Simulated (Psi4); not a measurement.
# Run report: SiH2, geometry relaxation (part 1 of 3)

- system: SiH2, SMILES [SiH2]
- method: r2SCAN-3c/def2-mTZVPP, RKS (Psi4 1.11)

The geometry comes from this level: MMFF94 from SMILES.

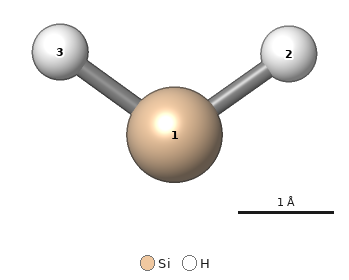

Fig. 1: The structure as given in the input (ball-and-stick view, seen on its broad side; atoms are numbered from 1 in the order of the input). Bond lengths as drawn: H–Si 1.48 Å.

### The input (run.py)
```python
import psi4
from rdkit import Chem
from rdkit.Chem import AllChem

psi4.set_memory(1600000000)
psi4.set_num_threads(1)
psi4.core.set_output_file('h2si.out', False)

rd = Chem.AddHs(Chem.MolFromSmiles('[SiH2]'))
AllChem.EmbedMolecule(rd, randomSeed=758)
AllChem.MMFFOptimizeMolecule(rd, maxIters=2000)
atoms = '\n'.join(Chem.MolToXYZBlock(rd).splitlines()[2:])
molecule = psi4.geometry('0 1\n' + atoms + '\nsymmetry c1')

psi4.set_options({
    'geom_maxiter': 60,
})

energy_value, wavefunction = psi4.optimize("r2scan-3c", molecule=molecule, return_wfn=True)
print(f'total energy {energy_value:.8f} hartree = {energy_value * 27.211386:.5f} eV')
print(molecule.to_string(dtype='xyz', units='Angstrom'))
```

Machine: 1 thread of AMD EPYC (Zen 3), 192 GiB of memory available, shared host.

Command:
```bash
python run.py
```

### What the program printed
```
gradient() will perform analytic gradient computation.

   => Loading Basis Set <=

    Name: DEF2-MTZVPP
    Role: ORBITAL
    Keyword: BASIS

   => R2SCAN3C: Empirical Dispersion <=

        a1 =       0.420000
        a2 =       5.650000
       alp =      16.000000
        s6 =       1.000000
        s8 =       0.000000
        s9 =       2.000000
        ga =       2.000000
        gc =       1.000000
        wf =       6.000000

         ---------------------------------------------------------
                                   SCF
                              RKS Reference
                        1 Threads,   1525 MiB Core
         ---------------------------------------------------------

  ==> Geometry <==

    Molecular point group: c1
    Full point group: Cs

    Geometry (in Angstrom), charge = 0, multiplicity = 1:

       Center              X                  Y                   Z               Mass
    ------------   -----------------  -----------------  -----------------  -----------------
         SI          -0.000106049435     0.058167140611     0.000000000000    27.976926534650
         H           -1.205215049435    -0.809550859389     0.000000000000     1.007825032230
         H            1.208158950565    -0.805151859389     0.000000000000     1.007825032230

  Running in c1 symmetry.

  Rotational constants: A =     11.96853  B =      5.74369  C =      3.88113 [cm^-1]
  Rotational constants: A = 358807.64099  B = 172191.35822  C = 116353.46796 [MHz]
  Nuclear repulsion =   10.197024644465436

  Charge       = 0
  Multiplicity = 1
  Electrons    = 16
  Nalpha       = 8
  Nbeta        = 8

  ==> Algorithm <==

  SCF Algorithm Type is DF.
  DIIS enabled.
  MOM disabled.
  Fractional occupation disabled.
  Guess Type is SAD.
  Energy threshold   = 1.00e-08
  Density threshold  = 1.00e-08
  Integral threshold = 1.00e-12

  ==> Primary Basis <==

  Basis Set: DEF2-MTZVPP
    Blend: DEF2-MTZVPP
    Number of shells: 17
    Number of basis functions: 37
    Number of Cartesian functions: 39
    Spherical Harmonics?: true
    Max angular momentum: 2

  ==> DFT Potential <==

   => LibXC <=

    Version 7.1.2

   => Composite Functional: R2SCAN3C <=

    Deriv               =              1
    GGA                 =           TRUE
    Meta                =           TRUE

    Exchange Hybrid     =          FALSE
    MP2 Hybrid          =          FALSE

   => Exchange Functionals <=

    1.0000   XC_MGGA_X_R2SCAN

   => Correlation Functionals <=

    1.0000   XC_MGGA_C_R2SCAN

   => LibXC Density Thresholds  <==

    XC_MGGA_C_R2SCAN:  1.00E-15
    XC_MGGA_X_R2SCAN:  1.00E-11

   => Molecular Quadrature <=

    Radial Scheme          =       TREUTLER
    Pruning Scheme         =           NONE
    Nuclear Scheme         =       TREUTLER

    Blocking Scheme        =         OCTREE
    BS radius alpha        =              1
    Pruning alpha          =              1
    Radial Points          =             75
    Spherical Points       =            302
    Total Points           =          65480
    Total Blocks           =            560
    Max Points             =            255
    Max Functions          =             37
    Weights Tolerance      =       1.00E-15

   => Loading Basis Set <=

    Name: (DEF2-MTZVPP AUX)
    Role: JKFIT
    Keyword: DF_BASIS_SCF

  ==> Integral Setup <==

  DFHelper Memory: AOs need 0.002 GiB; user supplied 0.952 GiB.
  SCF_SUBTYPE=INCORE selected. In-core MEM_DF algorithm will be used.
  Using in-core AOs.

  ==> MemDFJK: Density-Fitted J/K Matrices <==

    J tasked:                   Yes
    K tasked:                    No
    wK tasked:                   No
    Memory [MiB]:               974
    Algorithm:                 Core
    Schwarz Cutoff:           1E-12
    Mask sparsity (%):       0.0000
    Fitting Condition:        1E-10

   => Auxiliary Basis Set <=

  Basis Set: (DEF2-MTZVPP AUX)
    Blend: DEF2-UNIVERSAL-JKFIT
    Number of shells: 50
    Number of basis functions: 164
    Number of Cartesian functions: 195
    Spherical Harmonics?: true
    Max angular momentum: 4

  Cached 100.0% of DFT collocation blocks in 0.165 [GiB].

  Minimum eigenvalue in the overlap matrix is 3.2469901623E-02.
  Reciprocal condition number of the overlap matrix is 9.1681534652E-03.
    Using symmetric orthogonalization.

  ==> Pre-Iterations <==

  SCF Guess: Superposition of Atomic Densities via on-the-fly atomic UHF (no occupation information).

   -------------------------
    Irrep   Nso     Nmo
   -------------------------
     A         37      37
   -------------------------
    Total      37      37
   -------------------------

  ==> Iterations <==

                           Total Energy        Delta E     RMS |[F,P]|

   @DF-RKS iter SAD:  -290.22155021209085   -2.90222e+02   0.00000e+00
   @DF-RKS iter   1:  -290.54203792828264   -3.20488e-01   5.76908e-03 ADIIS/DIIS
   @DF-RKS iter   2:  -290.55934860901175   -1.73107e-02   3.26367e-03 ADIIS/DIIS
   @DF-RKS iter   3:  -290.56595390551058   -6.60530e-03   2.93586e-04 ADIIS/DIIS
   @DF-RKS iter   4:  -290.56604082929920   -8.69238e-05   4.69519e-05 DIIS
   @DF-RKS iter   5:  -290.56604374769717   -2.91840e-06   5.92932e-06 DIIS
   @DF-RKS iter   6:  -290.56604379086059   -4.31634e-08   6.96457e-07 DIIS
   @DF-RKS iter   7:  -290.56604379142601   -5.65421e-10   9.61133e-08 DIIS
   @DF-RKS iter   8:  -290.56604379143732   -1.13118e-11   9.22989e-09 DIIS
  Energy and wave function converged.

  ==> Post-Iterations <==

   Electrons on quadrature grid:
      Ntotal   =   15.9999973915 ; deviation = -2.608e-06

    Orbital Energies [Eh]
    ---------------------

    Doubly Occupied:

       1A    -65.866080     2A     -5.223754     3A     -3.573819
       4A     -3.562769     5A     -3.559946     6A     -0.482700
       7A     -0.332766     8A     -0.199589

    Virtual:

       9A     -0.139856    10A      0.054872    11A      0.070335
      12A      0.180922    13A      0.190092    14A      0.215004
      15A      0.219524    16A      0.231138    17A      0.248951
      18A      0.249260    19A      0.428733    20A      0.478252
      21A      0.964833    22A      1.034934    23A      1.237535
      24A      1.238306    25A      1.242127    26A      1.281711
      27A      1.289836    28A      1.306953    29A      1.342664
      30A      1.406735    31A      1.832698    32A      1.966970
      33A      1.967881    34A      2.128299    35A      2.456570
      36A      2.633693    37A      9.192214

    Final Occupation by Irrep:
              A
    DOCC [     8 ]
    NA   [     8 ]
    NB   [     8 ]

  @DF-RKS Final Energy:  -290.56604379143732

   => Energetics <=

    Nuclear Repulsion Energy =             10.1970246444654364
    One-Electron Energy =                -422.1958119752990228
    Two-Electron Energy =                 142.9709502530752729
    DFT Exchange-Correlation Energy =     -21.5390047592537393
    Empirical Dispersion Energy =           0.0007980455746979
    VV10 Nonlocal Energy =                  0.0000000000000000
    Total Energy =                       -290.5660437914373233

Computation Completed

Properties will be evaluated at   0.000000,   0.000000,   0.000000 [a0]

Properties computed using the SCF density matrix

 Multipole Moments:

 ------------------------------------------------------------------------------------
     Multipole            Electronic (a.u.)      Nuclear  (a.u.)        Total (a.u.)
 ------------------------------------------------------------------------------------

 L = 1.  Multiply by 2.5417464519 to convert [e a0] to [Debye]
 Dipole X            :         -0.0020506            0.0027575            0.0007069
 Dipole Y            :          1.1244958           -1.5124664           -0.3879706
 Dipole Z            :         -0.0000000            0.0000000           -0.0000000
 Magnitude           :                                                    0.3879712

 ------------------------------------------------------------------------------------

	total time  =          7 seconds =       0.12 minutes

         ------------------------------------------------------------
                                   SCF GRAD
         ------------------------------------------------------------

  ==> Geometry <==

    Molecular point group: c1
    Full point group: Cs

    Geometry (in Angstrom), charge = 0, multiplicity = 1:

       Center              X                  Y                   Z               Mass
    ------------   -----------------  -----------------  -----------------  -----------------
         SI          -0.000106049435     0.058167140611     0.000000000000    27.976926534650
         H           -1.205215049435    -0.809550859389     0.000000000000     1.007825032230
         H            1.208158950565    -0.805151859389     0.000000000000     1.007825032230

  Nuclear repulsion =   10.197024644465436

  ==> Basis Set <==

  Basis Set: DEF2-MTZVPP
    Blend: DEF2-MTZVPP
    Number of shells: 17
    Number of basis functions: 37
    Number of Cartesian functions: 39
    Spherical Harmonics?: true
    Max angular momentum: 2

  ==> DFJKGrad: Density-Fitted SCF Gradients <==

    Gradient:                    1
    J tasked:                  Yes
    K tasked:                   No
    wK tasked:                  No
    Integrals threads:           1
    Memory [MiB]:             1144
    Schwarz Cutoff:          1E-12
    Fitting Condition:       1E-10

   => Auxiliary Basis Set <=

  Basis Set: (DEF2-MTZVPP AUX)
    Blend: DEF2-UNIVERSAL-JKFIT
    Number of shells: 50
    Number of basis functions: 164
    Number of Cartesian functions: 195
    Spherical Harmonics?: true
    Max angular momentum: 4

   => Molecular Quadrature <=

    Radial Scheme          =       TREUTLER
    Pruning Scheme         =           NONE
    Nuclear Scheme         =       TREUTLER

    Blocking Scheme        =         OCTREE
    BS radius alpha        =              1
    Pruning alpha          =              1
    Radial Points          =             75
    Spherical Points       =            302
    Total Points           =          65480
    Total Blocks           =            560
    Max Points             =            255
    Max Functions          =             37
    Weights Tolerance      =       1.00E-15

  -Total Gradient:
     Atom            X                  Y                   Z
    ------   -----------------  -----------------  -----------------
       1        0.000071561109    -0.039347422190     0.000000000000
       2       -0.000867494856     0.019506303869     0.000000000000
       3        0.000796539915     0.019509209863     0.000000000000

	total time  =          1 seconds =       0.02 minutes

    			-----------------------------------------

    			 OPTKING 3.0: for geometry optimizations

    			        with contributions from

    			-----------------------------------------

	                            ===> Fragment 1 <==

	 Z (Atomic Numbers)          Masses                          Geom
	      14.000000            27.976927         -0.00020040  0.10991997  0.00000000
	       1.000000             1.007825         -2.27752637 -1.52982941  0.00000000
	       1.000000             1.007825          2.28308953 -1.52151650  0.00000000

	 - Coordinate -           - BOHR/RAD -       - ANG/DEG -
	 R(1,2)           =         2.806242           1.484999
	 R(1,3)           =         2.806243           1.485000
	 B(2,1,3)         =         1.897149         108.698640

	        --- Internal Coordinate Step in ANG or DEG, aJ/ANG or AJ/DEG ---
	-------------------------------------------------------------------------------
	           Coordinate      Previous         Force          Change          New
	           ----------      --------        ------          ------        ------
	               R(1,2)       1.48500        0.08864        0.03014       1.51514
	               R(1,3)       1.48500        0.08863        0.03014       1.51514
	             B(2,1,3)     108.69864       -0.00351      -15.22504      93.47360
	-------------------------------------------------------------------------------

	                                 ==> Convergence Check <==

	Measures of convergence in internal coordinates in au.

	Criteria marked as inactive (o), active & met (*), and active & unmet ( ).

	----------------------------------------------------------------------------------------------~
	   Step    Total Energy     Delta E     Max Force     RMS Force      Max Disp      RMS Disp   ~
	----------------------------------------------------------------------------------------------~
	  Convergence Criteria     1.00e-06 *    3.00e-04 *             o    1.20e-03 *             o~
	----------------------------------------------------------------------------------------------~
	     1    -290.56604379   -2.91e+02      4.61e-02      2.80e-02 o    2.66e-01      1.60e-01 o  ~
	----------------------------------------------------------------------------------------------

Next Geometry in Ang
	Fragment 1 (Ang)

	   Si  -0.0003159634   0.1734230604   0.0000000000
	    H  -1.1017678459  -0.8669905300   0.0000000000
	    H   1.1049216610  -0.8629681085   0.0000000000

    Structure for next step:
    Molecular point group: c1
    Full point group: Cs

    Geometry (in Angstrom), charge = 0, multiplicity = 1:

    SI          -0.000127210328     0.069785795711     0.000000000000
    H           -1.101579092848    -0.970627794621     0.000000000000
    H            1.105110414139    -0.966605373180     0.000000000000

gradient() will perform analytic gradient computation.

  ==> Geometry <==

    Molecular point group: c1
    Full point group: Cs

    Geometry (in Angstrom), charge = 0, multiplicity = 1:

       Center              X                  Y                   Z               Mass
    ------------   -----------------  -----------------  -----------------  -----------------
         SI          -0.000127210328     0.069785795711     0.000000000000    27.976926534650
         H           -1.101579092848    -0.970627794621     0.000000000000     1.007825032230
         H            1.105110414139    -0.966605373180     0.000000000000     1.007825032230

  Running in c1 symmetry.
```

Cost: the Psi4 run behind this (3 atoms in its input) took 23 s (wall time) on one thread of AMD EPYC 7R43 (Zen 3). The machine was shared with other jobs, which can slow a run.
